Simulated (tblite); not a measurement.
## Frequency calculation, with input and output: C$_{2}$H$_{2}$F$_{3}$O

C$_{2}$H$_{2}$F$_{3}$O, multiplicity 2, computed with GFN2-xTB harmonic vibrations, gas phase (tblite 0.8.0).

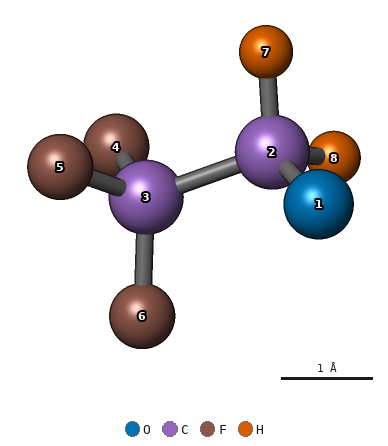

Fig. 1: The input geometry (ball-and-stick view, seen at a tilt; atoms are numbered from 1 in the order of the input).

**Input**
```
{"job": {"kind": "ir", "xc": "GFN2-xTB", "basis": "xTB"}, "charge": 0, "multiplicity": 2}
O      0.641563     0.080421    -0.946715
C     -0.425701     0.642535    -0.467301
C     -1.398359    -0.280939     0.318338
F     -2.531263     0.387316     0.606878
F     -0.878122    -0.681097     1.480129
F     -1.747541    -1.364303    -0.370830
H     -0.176139     1.508821     0.198644
H     -1.018134     1.154949    -1.268550
```

The first line tells a small driver script what to run in tblite; the rest is the geometry in Å.

Hardware: 1 CPU thread, shared host.

Command:
```bash
OMP_NUM_THREADS=1 python <driver script> task.json out
```

**Log**
```
mode    cm-1     km/mol
  1      47.1     23.86
  2     198.3      6.34
  3     282.2      3.49
  4     393.7      7.96
  5     458.4      4.12
  6     482.6     32.69
  7     586.5     99.24
  8     612.7     44.53
  9     779.4     19.53
 10     998.5    119.85
 11    1061.1    246.24
 12    1122.9    251.13
 13    1128.5    280.69
 14    1181.1      3.87
 15    1229.4     55.74
 16    1316.1     42.03
 17    2584.3      2.24
 18    2669.5      0.59
ZPE 102.474  H(298)-E 120.835  G(298)-E 22.528 kJ/mol  S 329.72 J/(mol K)
```

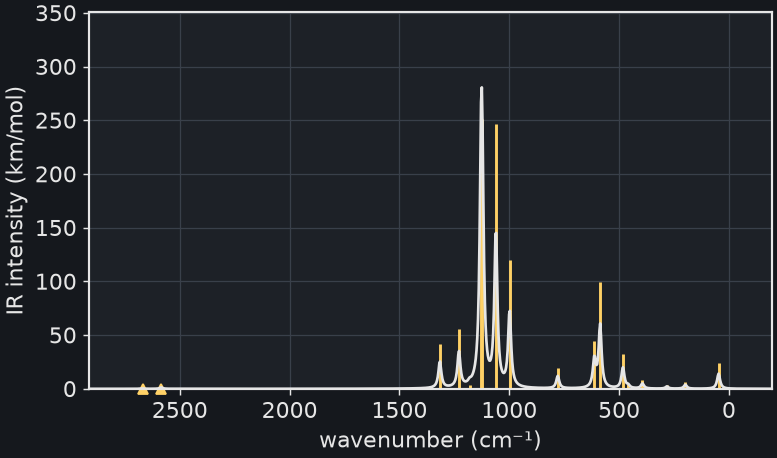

Fig. 2: Harmonic infrared spectrum, unscaled: sticks (degenerate modes added up, dark ones marked on the axis) with a Lorentzian envelope of 16 cm⁻¹ full width, scaled to the tallest stick. 18 modes from 47 to 2670 cm⁻¹, none imaginary. The strongest line is at 1128 cm⁻¹ (281 km/mol).

**Key numbers**

| quantity | value |
| --- | --- |
| outcome | converged |
| total energy | −638.4605 eV |
| zero-point energy | 24.4920 kcal/mol |
| peak memory | 0.31 GiB |

Cost: the GFN2-xTB harmonic vibrations run behind this (8 atoms in its input) took 0.16 s on one thread of Arm Neoverse V1. The machine was shared with other jobs, which can slow a run.
